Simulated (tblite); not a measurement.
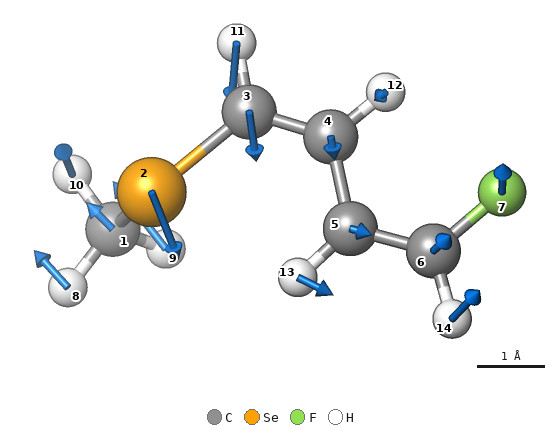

This is a relaxation of C₅H₇FSe. The starting structure is drawn; blue arrows show the displacements, at their true length. The two geometries are superimposed by the best rigid fit.

The picture is a ball-and-stick view, seen at a tilt.

Method: GFN2-xTB geometry optimisation, gas phase in tblite 0.8.0. 

> What did the optimiser do to the structure, and how much energy did it gain?

Over 137 geometry steps the energy falls by 53.3 kJ/mol. H9 moves most after the best rigid fit: 1.34 Å. By element the largest moves are H 1.34 Å, Se 1.31 Å, C 0.95 Å, F 0.73 Å. Near-neighbour distances that change, for instance: C1–H10 1.121 → 1.087 Å, C4–C5 1.467 → 1.437 Å, C1–Se2 1.926 → 1.951 Å, C6–H14 1.105 → 1.079 Å. Bond angles that change, for instance: C1–Se2–C3 112.8° → 96.8°, C4–C5–C6 118.7° → 124.8°, Se2–C1–H9 115.1° → 109.4°. Groups turn about Se2–C3 by about 75°.

Run time: the GFN2-xTB geometry optimisation behind this (14 atoms in its input) needed 1.3 s (wall time) on one thread of Arm Neoverse N1, with a peak memory of 0.18 GiB. The host was shared, so the time is rough.
